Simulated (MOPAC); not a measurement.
# C2H3O2 (SMILES CO[C]=O) at PM6-D3

Aim: the vertical ionisation energy of C2H3O2 at PM6-D3, from 2 runs. 

Program for the calculation: MOPAC 23.2.5.

13 further runs of the same task are left out: 13 set aside as unsound or not needed.

## 1. The system as given

The species is C2H3O2 (7 atoms), meant as a doublet with charge 0. As SMILES, `CO[C]=O`. Geometry: optimised at PM6-D3.

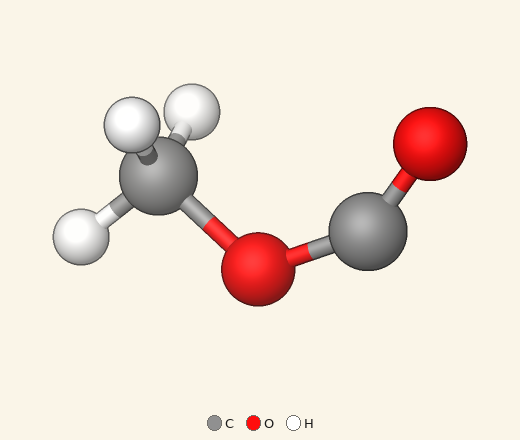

The structure, seen from a chosen angle (carbon grey, oxygen red, hydrogen white).

## 2. Vibrational wavenumbers at PM6-D3

Contents of job.mop:

```
PM6-D3 FORCE DOUBLET UHF THERMO AUX(PRECISION=6) T=10M THREADS=1
C2H3O2, PM6-D3

C     -0.186913 1     0.813737 1    -0.195867 1
O     -0.729399 1    -0.421417 1     0.392074 1
C      0.003922 1    -1.495739 1     0.448709 1
O      1.044401 1    -1.970358 1     0.201311 1
H      0.074812 1     0.636528 1    -1.240617 1
H     -1.034724 1     1.501443 1    -0.102761 1
H      0.670363 1     1.149461 1     0.390590 1
```

The run is started by

```
$ mopac job.mop
```

job.out:

```text
MOPAC v23.2.5
PM6-D3 CALCULATION RESULTS
[...]
           Empirical Formula: C2 H3 O2  =     7 atoms
      MOLECULAR POINT GROUP   :   Cs
[...]
 DIPOLE           X         Y         Z       TOTAL
 POINT-CHG.    -1.863    -1.599     0.002     2.456
 HYBRID        -0.559     0.419    -0.002     0.698
 SUM           -2.422    -1.181     0.001     2.695
          GRADIENT NORM =   0.09488
[...]
         ENERGY IS NOT MEANINGFULL. ZERO POINT ENERGY PRINTED
[...]
 FREQUENCY            -7.46         C 1 -- H 6         +34.4% (-99.9%)      0.0%
[...]
 FREQUENCY           204.28         C 1 -- O 2         +28.4% (270.4%)      0.2%
[...]
 FREQUENCY          1948.62         C 3 -- O 4         +68.9% ( 98.9%)     99.7%
[...]
 FREQUENCY          2686.18         C 1 -- H 6         +64.6% ( 82.9%)     99.7%
[...]
 FREQUENCY          2687.89         C 1 -- H 5         +49.1% ( 72.2%)     97.7%
[...]
 FREQUENCY          2759.55         C 1 -- H 6         +33.8% ( 55.8%)     96.5%
[...]
   TEMP. (K)   PARTITION FUNCTION   H.O.F.    ENTHALPY  HEAT CAPACITY ENTROPY
                                   KCAL/MOL   CAL/MOLE    CAL/K/MOL  CAL/K/MOL
 298.00  VIB.     0.6060D+02                  1354.1133     8.2150    12.7000
         ROT.     0.3117D+05                   888.2803     2.9808    23.5431
         INT.     0.1889D+07                  2242.3936    11.1958    36.2432
         TRA.     0.4386D+27                  1480.4672     4.9680    38.1452
         TOT.                      -59.587    3722.8607    16.1638    74.3884
 200.00  VIB.     0.2757D+02                   680.4692     5.6279     9.9931
         ROT.     0.1714D+05                   596.1613     2.9808    22.3545
[...]
           FORCE CONSTANT IN CARTESIAN COORDINATES (Millidynes/A)
    ATOM   CHEMICAL       X               Y               Z
   NUMBER   SYMBOL  FORCE CONSTANT  FORCE CONSTANT  FORCE CONSTANT
      1       C        5.601610        6.474753        6.137487
      2       O        5.844026        6.144108        0.657152
      3       C        3.639632       17.536110        0.496836
      4       O        0.465437       15.107807        0.109383
      5       H        1.158512        1.247064        2.947877
      6       H        0.898138        3.893848        0.520585
      7       H        1.159646        1.251946        2.941861
[...]
 * JOB ENDED NORMALLY *
[...]
```

Wall time 0.1 s (1 thread of Arm Neoverse V2, shared host).

## 3. The singlet cation: a single-point energy at PM6-D3

job.mop: that of step 2 with these lines changed.

```diff
@@ -1,3 +1,3 @@
-PM6-D3 FORCE DOUBLET UHF THERMO AUX(PRECISION=6) T=10M THREADS=1
-C2H3O2, PM6-D3
+PM6-D3 1SCF DISP CHARGE=1 THREADS=1 AUX(PRECISION=6)
+C2H3O2 charge 1
```

The run is started by

```
$ mopac job.mop
```

job.out:

```text
MOPAC v23.2.5
PM6-D3 CALCULATION RESULTS
[...]
           Empirical Formula: C2 H3 O2  =     7 atoms
      MOLECULAR POINT GROUP   :   Cs
[...]
     SCF FIELD WAS ACHIEVED
[...]
                              SUM =        154.85010 KCAL/MOL = FINAL HEAT OF FORMATION
          TOTAL ENERGY            =       -858.41148 EV
          ELECTRONIC ENERGY       =      -2252.82204 EV
          CORE-CORE REPULSION     =       1394.41056 EV
          COSMO AREA              =         91.68 SQUARE ANGSTROMS
          COSMO VOLUME            =         74.08 CUBIC ANGSTROMS
          IONIZATION POTENTIAL    =         18.395690 EV
          HOMO LUMO ENERGIES (EV) =        -18.396 -8.906
          NO. OF FILLED LEVELS    =         11
          MOLECULAR WEIGHT        =         59.0445         POINT GROUP:  Cs
[...]
                             CARTESIAN COORDINATES
   1    C       -0.186913000     0.813737000    -0.195867000
   2    O       -0.729399000    -0.421417000     0.392074000
   3    C        0.003922000    -1.495739000     0.448709000
   4    O        1.044401000    -1.970358000     0.201311000
   5    H        0.074812000     0.636528000    -1.240617000
   6    H       -1.034724000     1.501443000    -0.102761000
   7    H        0.670363000     1.149461000     0.390590000
           Empirical Formula: C2 H3 O2  =     7 atoms
      MOLECULAR POINT GROUP   :   Cs
[...]
              NET ATOMIC CHARGES AND DIPOLE CONTRIBUTIONS
  ATOM NO.   TYPE          CHARGE      No. of ELECS.   s-Pop       p-Pop
    1          C          -0.165767        4.1658     1.14009     3.02567
    2          O          -0.170517        6.1705     1.83425     4.33627
    3          C           0.674238        3.3258     1.12996     2.19580
    4          O           0.045679        5.9543     1.85728     4.09704
    5          H           0.189339        0.8107     0.81066
    6          H           0.237199        0.7628     0.76280
    7          H           0.189829        0.8102     0.81017
 DIPOLE           X         Y         Z       TOTAL
 POINT-CHG.     0.281     1.268    -0.498     1.391
 HYBRID        -0.127    -0.471     0.194     0.525
 SUM            0.154     0.797    -0.305     0.867
[...]
 * JOB ENDED NORMALLY *
[...]
```

Run time: 0.04 s. Hardware: 1 thread of Arm Neoverse V2, shared host.

## 4. Outcome

Level: PM6-D3.

```
                                          quantity                value
                  run 2, PM6-D3: heat of formation       -59.6 kcal/mol
         run 2, PM6-D3: lowest harmonic wavenumber  7i cm⁻¹ (imaginary)
        run 2, PM6-D3: highest harmonic wavenumber            2760 cm⁻¹
                      singlet cation: total energy         -31.54604 Eh
                       singlet cation: HOMO energy            -18.40 eV
                       singlet cation: LUMO energy             -8.91 eV
                     singlet cation: HOMO–LUMO gap              9.49 eV
                 singlet cation: dispersion energy         -3.52 kJ/mol
                 singlet cation: heat of formation       154.9 kcal/mol
vertical ionisation energy (to the singlet cation)             9.299 eV
```

In words: Removing an electron at fixed nuclei costs 9.30 eV (897 kJ/mol). Only the singlet of the ionised species was computed; a triplet could lie lower. 1 mode is imaginary (lowest 7i cm⁻¹); so small a value may be numerical noise or a very soft motion.
